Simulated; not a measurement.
## Electronic structure of GaH5O3 in real space

The calculation's input:

```
crystal:
  periodic: [false, false, false]
  atoms:
    - {symbol: Ga, position_ang: [-1.069539, -0.313931, 0.201781]}
    - {symbol: O, position_ang: [0.483192, -1.274945, 0.492793]}
    - {symbol: H, position_ang: [-1.754541, -0.649928, -1.163325]}
    - {symbol: H, position_ang: [-1.707050, 0.291602, 1.492508]}
    - {symbol: H, position_ang: [1.435228, -0.025012, 0.008584]}
    - {symbol: O, position_ang: [1.577428, 0.911014, -0.329062]}
    - {symbol: O, position_ang: [0.216219, 1.259738, -0.578196]}
    - {symbol: H, position_ang: [0.644896, -1.462997, 1.419152]}
    - {symbol: H, position_ang: [0.174166, 1.264359, -1.544236]}
basis:
  gaussian: {orbitals: def2-TZVPP}
hamiltonian: {xc: pbe0, dispersion: d4}
output: {orbitals: {seedname: orbitals}}
```

Launched as:

```sh
dft run in.yaml --threads 4 --pin off --events-out ev --progress --plain --max-ram 9574MiB
```

The reactant side of a reaction path; geometry: PBE0-D4/def2-TZVP.

Computed with RKS PBE0-D4/def2-TZVPP.

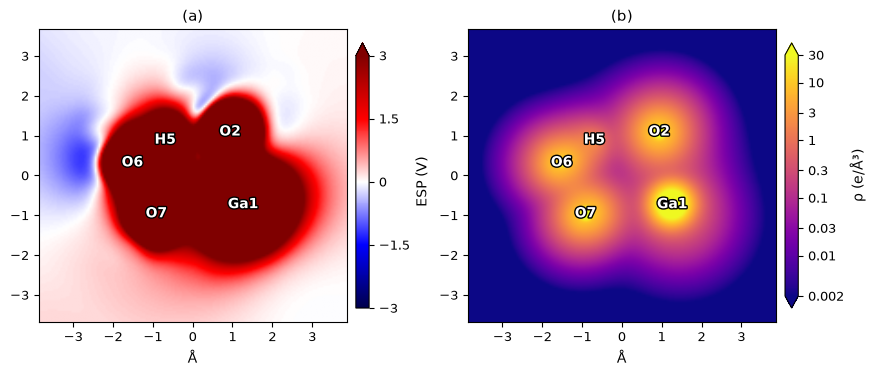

Figure 1. (a) electrostatic potential; (b) total electron density on the plane of atoms O2, Ga1 and O7.

Read the bonding off the picture.

Answer.
- The plane passes through Ga, O and H nuclei.
- O–O (1.43 Å): the density is about 2 e/Å³ at the midpoint.
- Ga–O (1.85 Å): ρ is about 0.79 e/Å³ halfway.
- In this plane, outside the dense part of the molecule, the potential is most negative (−1.2 V) near O6.

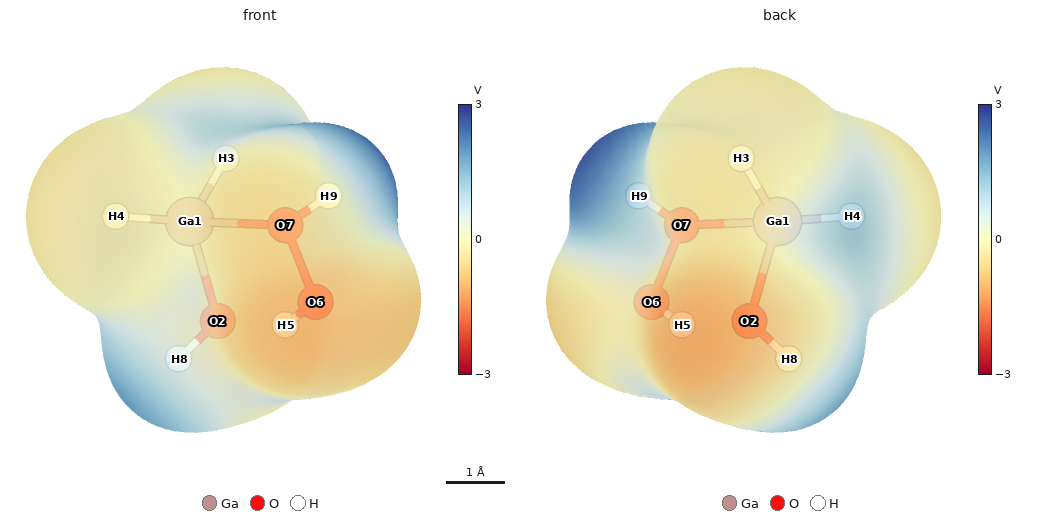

Figure 2. The molecular electrostatic potential painted on the density surface at 0.001 e/bohr³, seen from the front and from behind; the colour scale runs from red (negative) to blue (positive).

Where is the surface potential most negative and most positive?

Answer. The most negative region (about −1.2 V) lies over O2, the most positive (about +2.6 V) over H9. O2 is a likely acceptor of a hydrogen bond.

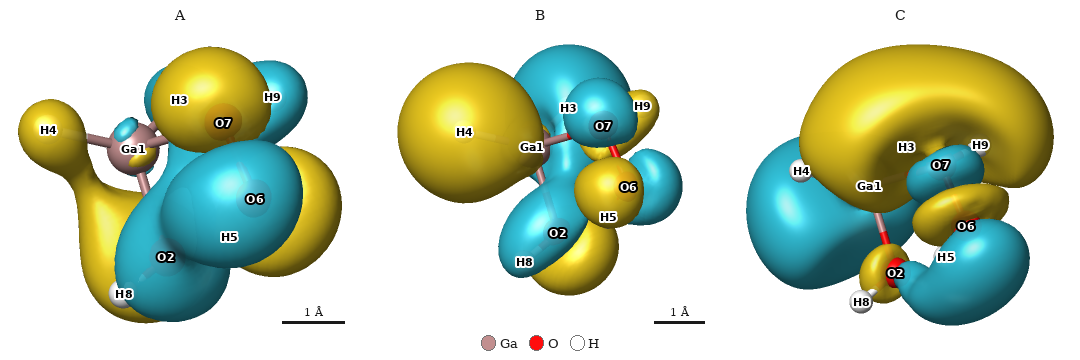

Figure 3. Three frontier orbitals at ±0.06 Å⁻³ᐟ² (yellow and cyan are the two phases), in no order.

Which picture is the HOMO−1, the HOMO and the LUMO?

Answer. A is the HOMO−1 (−8.89 eV). By Hirshfeld shares it lies mainly on O6 (about 45 %), O2 (about 25 %) and O7 (about 15 %). B is the HOMO (−8.25 eV). It lies mainly on Ga1 (about 25 %), H4 (about 25 %), H3 (about 20 %), O2 (about 20 %) and O6 (about 5 %). C is the LUMO (−0.66 eV). By Hirshfeld shares it lies mainly on Ga1 (about 40 %), O6 (about 20 %), O7 (about 15 %) and H9 (about 10 %).

What is the HOMO–LUMO gap?

Answer. 7.59 eV between the orbital energies.

Timing: the PBE0-D4/def2-TZVPP run behind this (9 atoms in its input) needed 2.4 s of wall time on 4 threads of Arm Neoverse V1. The host was shared, so the time is rough. The program was a development build.
